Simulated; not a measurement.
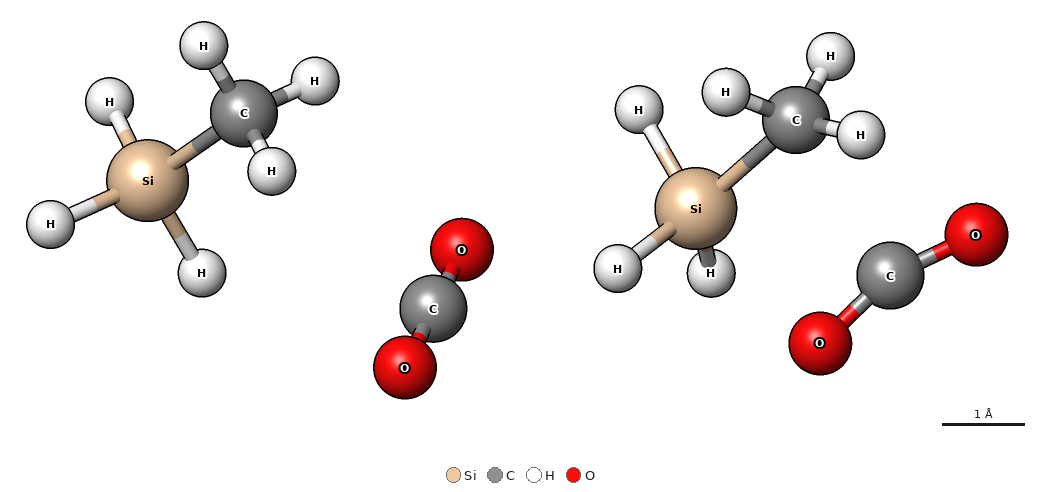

Two geometries of C₂H₆O₂Si (started from a transition state, displaced along its imaginary mode), drawn at one scale. One is the start of a relaxation, the other its converged end. The picture is a ball-and-stick view, seen at a tilt.

These are results of RKS PBE0-D4/def2-TZVP, not measurements. Settings: force threshold 0.005 eV/Å; at most 200 steps.

Which of the two is the end point?

The left one is the relaxed one. Over 26 accepted moves (29 points after the start) the energy falls by 1.852 eV. Largest force component: 2.6 eV/Å at the start, 0.0044 eV/Å at the end. The line search rejected the trial steps at points 11, 17, 18 of the run, counted from 0. The largest move after the best rigid fit is that of an O atom, 1.38 Å. By element the largest moves are O 1.38 Å, H 0.98 Å, C 0.91 Å, Si 0.49 Å. Near-neighbour distances that change, for instance: O–Si 2.311 → 4.007 Å, C–Si 2.551 → 3.835 Å, C–C 2.304 → 3.505 Å, H–Si 1.551 → 1.489 Å. Bond angles that change, for instance: Si–C–H 135.7° → 110.9°, Si–C–H 87.4° → 110.6°, C–Si–H 90.7° → 110.8°. The run took 81 s on 4 threads of Arm Neoverse V1, with other jobs on the host.

Limits of the set-up: the start holds two separate molecules, 2.2 Å apart at their closest, whose relative position is a soft coordinate.
